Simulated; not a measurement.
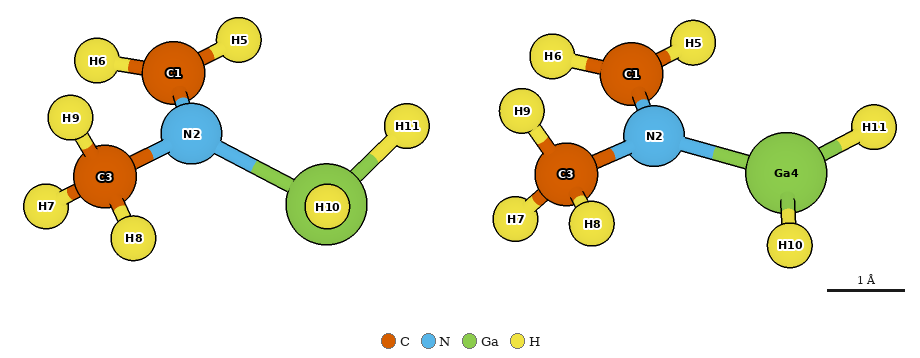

Two geometries of C₂H₇GaN (multiplicity 2), drawn at one scale. One is the start of a relaxation, the other its converged end. The picture is a ball-and-stick view, seen from a free direction.

Method: UKS PBE0-D4/def2-TZVP. (force threshold 0.005 eV/Å; at most 150 steps)

> Which one is relaxed?

The right one is the relaxed one. The start comes from GFN2-xTB. Over 10 accepted moves (11 points after the start) the energy falls by 37.4 kJ/mol. Largest force component: 1.3 eV/Å at the start, 0.0045 eV/Å at the end. The line search rejected the trial step at point 6 of the run, counted from 0. The atom that moves furthest after the best rigid fit is H10 (0.54 Å). By element the largest moves are H 0.54 Å, Ga 0.46 Å, C 0.06 Å, N 0.05 Å. Near-neighbour distances that change, for instance: N2–Ga4 2.008 → 1.859 Å, Ga4–H10 1.631 → 1.557 Å, C1–N2 1.301 → 1.352 Å, N2–C3 1.444 → 1.452 Å. Among the angles between lasting bonds that change: N2–Ga4–H10 99.0° → 113.7°, H10–Ga4–H11 116.9° → 131.0°, N2–Ga4–H11 102.2° → 115.2°. Cost: 33 s on 4 threads of Intel Xeon 6975P-C (shared host).
